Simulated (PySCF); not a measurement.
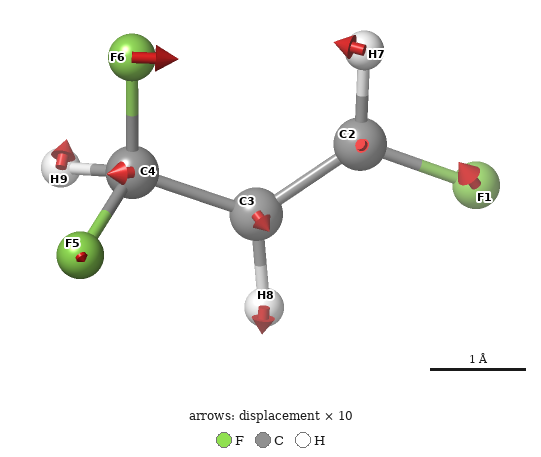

This is a relaxation of C₃H₃F₃. The starting structure is drawn; red arrows show the displacements, magnified 10 times. The two geometries are superimposed by the best rigid fit.

A ball-and-stick model, seen at a tilt.

The start comes from GFN2-xTB. Its atoms were then displaced at random by about 0.01 Å.

Method: PySCF 2.14.0, density-fitted response routines, PBE0-D3(BJ)/def2-SVP geometry optimisation, gas phase. 

Question: Describe the change and its energy.

Answer: Over 8 geometry steps the energy falls by 10.3 kJ/mol. The largest move after the best rigid fit is that of F6, 0.050 Å. By element the largest moves are F 0.050 Å, H 0.035 Å, C 0.031 Å. Some distances before and after: C3–C4 1.446 → 1.490 Å, F1–C2 1.363 → 1.323 Å, C4–F5 1.371 → 1.354 Å, C2–H7 1.082 → 1.094 Å. Among the angles between lasting bonds that change: F5–C4–H9 103.7° → 107.3°, C3–C4–F6 114.4° → 111.1°, F5–C4–F6 105.4° → 107.9°.

Time and hardware: the PBE0-D3(BJ)/def2-SVP geometry optimisation behind this (9 atoms in its input) took 25 s (wall time) on one thread of Arm Neoverse V1, with a peak memory of 0.4 GiB. The host was shared with other jobs, which can slow a run.
